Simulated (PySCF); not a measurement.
## Excited-state calculation of C$_{5}$H$_{7}$FO$_{2}$

The run: excited-state calculation of C$_{5}$H$_{7}$FO$_{2}$, SMILES FCOC1=COCC1. Method and program: TDDFT wB97X/6-31G, vertical, gas phase, core orbitals frozen in the response (PySCF 2.14.0).

The geometry comes from this level: GFN2-xTB. It belongs to a series of runs on one base structure; here: wB97X/6-31G; 1 states; grid level 4.

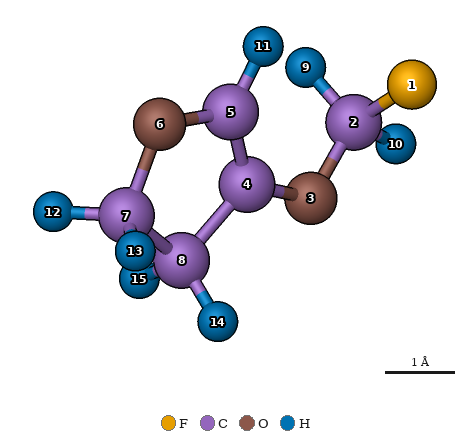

*The input geometry (ball-and-stick view, seen at a tilt; atoms are numbered from 1 in the order of the input).*

Bond lengths as drawn: C–C 1.33 to 1.54 Å, C–F 1.37 Å, C–H 1.07 to 1.10 Å and C–O 1.37 to 1.43 Å.

**Input**
```
{"job": {"kind": "uv", "xc": "wB97X", "basis": "6-31G", "nstates": 1, "ntriplets": 5, "tda": false, "grid": 4}, "charge": 0, "multiplicity": 1}
F      2.501452     1.413079    -0.781221
C      2.463007     0.239909    -0.065300
O      1.387459     0.191864     0.775707
C      0.147832     0.073180     0.184935
C     -0.233139     0.242668    -1.076164
O     -1.566416     0.013491    -1.278282
C     -2.157436    -0.304299    -0.015143
C     -1.033359    -0.318719     1.034695
H      2.457793    -0.568303    -0.815229
H      3.366134     0.216753     0.554914
H      0.316727     0.532363    -1.951003
H     -2.653661    -1.274124    -0.112407
H     -2.914573     0.455401     0.201211
H     -1.200176     0.398139     1.839088
H     -0.886057    -1.303412     1.482287
```

The first line tells a small driver script what to run in PySCF; the rest is the geometry in Å.

Launched with:
```bash
OMP_NUM_THREADS=1 python <driver script> task.json out
```

**The program's output**
```
coarse grid: 13032 points
cycle   1  E = -444.6324072558  dE =  1.865e+00  |g| = 8.391e-01  |ddm| = 3.712e+00
cycle   2  E = -444.6433584058  dE = -1.095e-02  |g| = 9.087e-01  |ddm| = 1.407e+00
cycle   3  E = -444.7867913891  dE = -1.434e-01  |g| = 5.610e-02  |ddm| = 6.567e-01
cycle   4  E = -444.7872467914  dE = -4.554e-04  |g| = 4.505e-02  |ddm| = 8.987e-02
cycle   5  E = -444.7876539397  dE = -4.071e-04  |g| = 7.693e-03  |ddm| = 4.720e-02
cycle   6  E = -444.7876681535  dE = -1.421e-05  |g| = 2.029e-03  |ddm| = 9.795e-03
cycle   7  E = -444.7876693976  dE = -1.244e-06  |g| = 7.324e-04  |ddm| = 4.120e-03
final grid: 338352 points
cycle   8  E = -444.7304102868  dE = -6.875e-05  |g| = 6.976e-03  |ddm| = 2.784e-02
cycle   9  E = -444.7304116951  dE = -1.408e-06  |g| = 7.281e-03  |ddm| = 9.971e-03
cycle  10  E = -444.7304197342  dE = -8.039e-06  |g| = 4.784e-04  |ddm| = 4.498e-03
cycle  11  E = -444.7304197850  dE = -5.081e-08  |g| = 3.659e-04  |ddm| = 1.000e-03
cycle  12  E = -444.7304198140  dE = -2.900e-08  |g| = 7.286e-05  |ddm| = 3.942e-04
cycle  13  E = -444.7304198153  dE = -1.239e-09  |g| = 1.531e-05  |ddm| = 8.505e-05
cycle  14  E = -444.7304198154  dE = -9.516e-11  |g| = 6.917e-06  |ddm| = 4.728e-05
```

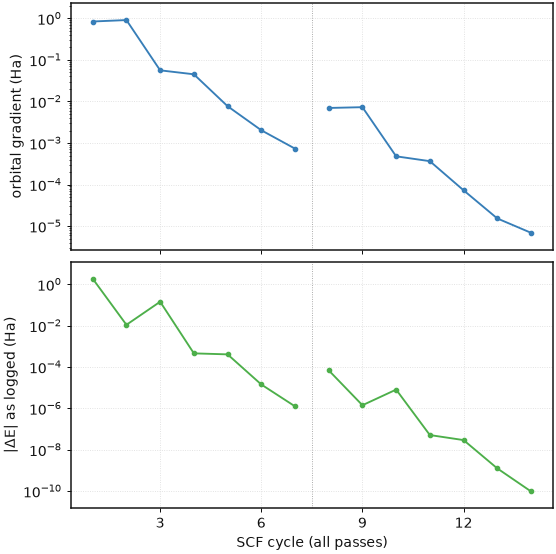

*Convergence of the self-consistent field: orbital gradient and size of the energy change against the SCF cycle. The dotted line marks the change from a coarse to the final integration grid.*

The first 7 cycles use a coarse grid, the final grid takes over at cycle 8, and the field converges after 14 cycles in all.

```
converged SCF energy = -444.7304198154

Static polarisability (au): isotropic 52.423, principal 37.612 54.767 64.890

Singlet excitations
state   eV       nm        f      main configurations
  1   6.6605    186.1   0.23277   H->L 0.97

Triplet excitations (Tamm-Dancoff, eV): 4.1483 6.8150 7.8430 8.3649 8.7372
```

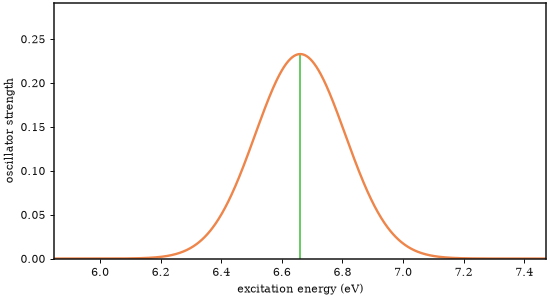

*Computed excitations as sticks (degenerate states added up, dark ones marked on the axis), with a Gaussian envelope of 0.35 eV full width at half maximum, scaled to the tallest.*

Of the 1 states the lowest lies at 6.66 eV (f = 0.233); the strongest line is at 6.66 eV, or 186 nm (f = 0.233).

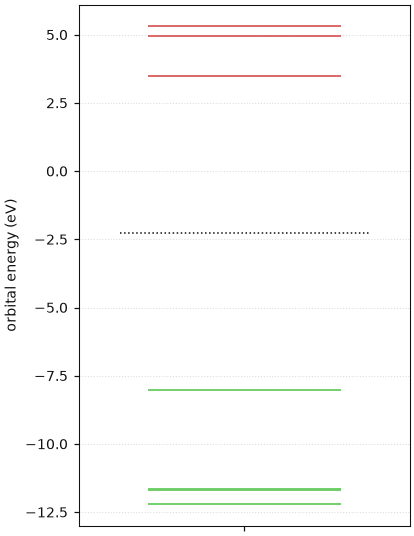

*Orbital energies near the frontier; the dotted line parts filled from empty levels, and levels within 0.02 eV of each other stand side by side.*

Highest filled −8.04 eV, lowest empty 3.50 eV, 11.54 eV apart.

**Key numbers**

| quantity | value |
| --- | --- |
| outcome | converged |
| total energy | −444.730420 hartree |
| HOMO | −8.04 eV |
| LUMO | 3.50 eV |
| dipole moment | 2.33 D |
| mean polarisability | 52.42 a.u. |
| lowest singlet excitation | 6.66 eV |
| hardware | 1 CPU thread, shared host |
| wall time | 16 s |
| peak memory | 0.6 GiB |

**Remarks**

Settings chosen away from the usual ones: wB97X/6-31G; 1 states; grid level 4.

Hardware: one thread of Arm Neoverse V1. The machine was shared with other jobs.
